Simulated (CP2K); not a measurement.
**GaH2F (SMILES [F][GaH2]) at IPEA1-xTB**

Aim: the energy difference between two shapes of GaH2F at IPEA1-xTB, from 2 runs. 

The results are computed with CP2K 2026.2.

## (1) The structure to begin with

GaH2F: 4 atoms, total charge 0, spin state singlet. SMILES: `[F][GaH2]`. The shape comes from GFN2-xTB, which is rough for such elements, and wasn't checked as a minimum.

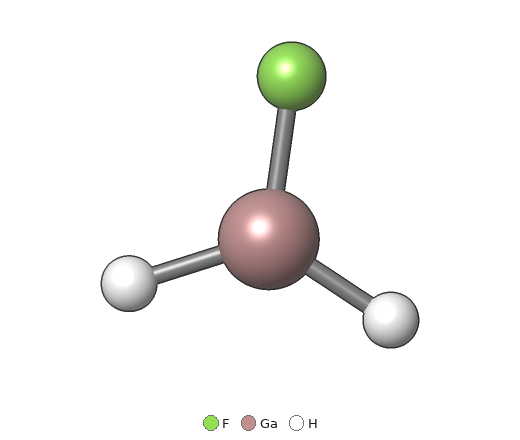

Viewed from a chosen angle; fluorine green, gallium pink, hydrogen white.

## (2) The energy at IPEA1-xTB

molecule.inp reads:

```
&GLOBAL
  PROJECT molecule
  RUN_TYPE ENERGY
  PRINT_LEVEL MEDIUM
&END GLOBAL

&FORCE_EVAL
  METHOD Quickstep
  &DFT
    &QS
      METHOD XTB
      EPS_DEFAULT 1.0E-10
      &XTB
        GFN_TYPE TBLITE
        &TBLITE
          METHOD IPEA1
        &END TBLITE
        CHECK_ATOMIC_CHARGES F
      &END XTB
    &END QS
    &POISSON
      PERIODIC NONE
      POISSON_SOLVER ANALYTIC
    &END POISSON
    &SCF
      SCF_GUESS ATOMIC
      EPS_SCF 1.0E-06
      MAX_SCF 150
      ADDED_MOS 2
      &DIAGONALIZATION
        ALGORITHM STANDARD
      &END DIAGONALIZATION
      &MIXING
        METHOD DIRECT_P_MIXING
        ALPHA 0.4
      &END MIXING
      &SMEAR ON
        METHOD FERMI_DIRAC
        ELECTRONIC_TEMPERATURE [K] 300
      &END SMEAR
    &END SCF
    &PRINT
      &MOMENTS
        PERIODIC F
        REFERENCE COM
        MAX_MOMENT 1
      &END MOMENTS
      &MO ON
        ENERGIES T
        OCCUPATION_NUMBERS T
        NDIGITS 6
        &EACH
          QS_SCF 0
        &END EACH
        ADD_LAST NUMERIC
      &END MO
      &HIRSHFELD OFF
      &END HIRSHFELD
    &END PRINT
  &END DFT
  &SUBSYS
    &CELL
      ABC 12.3 11.2 12.8
      PERIODIC NONE
    &END CELL
    &COORD
      UNIT bohr
      F     -1.0874807    -0.8889461     2.7453752
      Ga     0.0668396     0.0551800    -0.1681667
      H     -1.6291518    -0.5729083    -2.4536015
      H      2.6497929     1.4066743    -0.1236259
    &END COORD
    &TOPOLOGY
      &CENTER_COORDINATES
      &END CENTER_COORDINATES
    &END TOPOLOGY
  &END SUBSYS
&END FORCE_EVAL
```

On the command line:

```bash
OMP_NUM_THREADS=1 cp2k.psmp -i molecule.inp > molecule.out 2>&1
```

The log of the run, cut to the lines that bear on the results:

```text
CP2K| version string:                                       CP2K version 2026.2
[...]
 GLOBAL| Method name                                                        CP2K
[...]
 GLOBAL| Run type                                                         ENERGY
[...]
                             - Atoms:                                          4
[...]
                             - Spherical basis functions:                     18
[...]
 Number of electrons:                                                         12
[...]
  *** SCF run converged in    13 steps ***
[...]
  Fermi energy:                                                -0.27789247638317
[...]
 TB_DIPOLE| Moment [Debye]          0.82878277       0.67768955      -2.08970465
 TB_DIPOLE| Derivative [a.u.]       0.00000000       0.00000000       0.00000000
[...]
 ENERGY| Total FORCE_EVAL ( QS ) energy [hartree]             -8.004038964286707
[...]
```

It took 0.26 s on 1 thread of Arm Neoverse V1, shared host.

## (3) The distorted shape, same level

calc.inp reads:

```
&GLOBAL
  PROJECT_NAME calc
  RUN_TYPE ENERGY
  PRINT_LEVEL MEDIUM
&END

&FORCE_EVAL
  METHOD QUICKSTEP
  &DFT
    CHARGE 0
    MULTIPLICITY 1
    &QS
      METHOD XTB
      EPS_DEFAULT 1.0E-10
      &XTB
        GFN_TYPE TBLITE
        &TBLITE
          METHOD IPEA1
        &END
        CHECK_ATOMIC_CHARGES F
      &END
    &END
    &POISSON
      PERIODIC NONE
      POISSON_SOLVER ANALYTIC
    &END
    &SCF
      SCF_GUESS ATOMIC
      EPS_SCF 1.0E-06
      MAX_SCF 150
      ADDED_MOS 2
      &DIAGONALIZATION
        ALGORITHM STANDARD
      &END
      &MIXING
        METHOD DIRECT_P_MIXING
        ALPHA 0.4
      &END
      &SMEAR ON
        METHOD FERMI_DIRAC
        ELECTRONIC_TEMPERATURE [K] 300
      &END
    &END
    &PRINT
      &MOMENTS
        PERIODIC F
        REFERENCE COM
        MAX_MOMENT 1
      &END
      &MO ON
        ENERGIES T
        OCCUPATION_NUMBERS T
        NDIGITS 6
        &EACH
          QS_SCF 0
        &END
        ADD_LAST NUMERIC
      &END
      &HIRSHFELD OFF
      &END
    &END
  &END
  &SUBSYS
    &CELL
      ABC [angstrom] 12.3 11.2 12.7
      PERIODIC NONE
    &END
    &COORD
      UNIT bohr
      F     -1.0913225    -0.8391575     2.8794192
      Ga    -0.1688357    -0.0335823    -0.0865532
      H     -1.6216212    -0.7233513    -2.2330780
      H      2.7078396     1.4411788    -0.0723538
    &END
    &TOPOLOGY
      &CENTER_COORDINATES
      &END
    &END
  &END
&END
```

On the command line:

```bash
OMP_NUM_THREADS=1 cp2k.psmp -i calc.inp > calc.out 2>&1
```

The log of the run, cut to the lines that bear on the results:

```text
CP2K| version string:                                       CP2K version 2026.2
[...]
 GLOBAL| Method name                                                        CP2K
[...]
 GLOBAL| Run type                                                         ENERGY
[...]
                             - Atoms:                                          4
[...]
                             - Spherical basis functions:                     18
[...]
 Number of electrons:                                                         12
[...]
  *** SCF run converged in    12 steps ***
[...]
  Fermi energy:                                                -0.27802957085624
[...]
 TB_DIPOLE| Moment [Debye]          0.38119505       0.43450597      -2.14186388
 TB_DIPOLE| Derivative [a.u.]       0.00000000       0.00000000       0.00000000
[...]
 ENERGY| Total FORCE_EVAL ( QS ) energy [hartree]             -7.986081179552189
[...]
```

Run time: 0.24 s. Hardware: 1 thread of Arm Neoverse V1, shared host.

## (4) Summary of results

At IPEA1-xTB:

| quantity | value |
| --- | --- |
| first shape: total energy | -8.00404 Eh |
| first shape: dipole moment (from atomic charges alone) | 2.35 D |
| first shape: HOMO energy | -13.67 eV |
| first shape: LUMO energy | -6.65 eV |
| first shape: HOMO–LUMO gap | 7.02 eV |
| distorted shape: total energy | -7.98608 Eh |
| distorted shape: dipole moment (from atomic charges alone) | 2.22 D |
| distorted shape: HOMO energy | -13.55 eV |
| distorted shape: LUMO energy | -6.65 eV |
| distorted shape: HOMO–LUMO gap | 6.90 eV |
| energy change with the atoms displaced | 0.489 eV |

With the atoms displaced the energy rises by 0.49 eV (47.1 kJ/mol). The first shape isn't relaxed at this level, so the change isn't measured from a minimum.
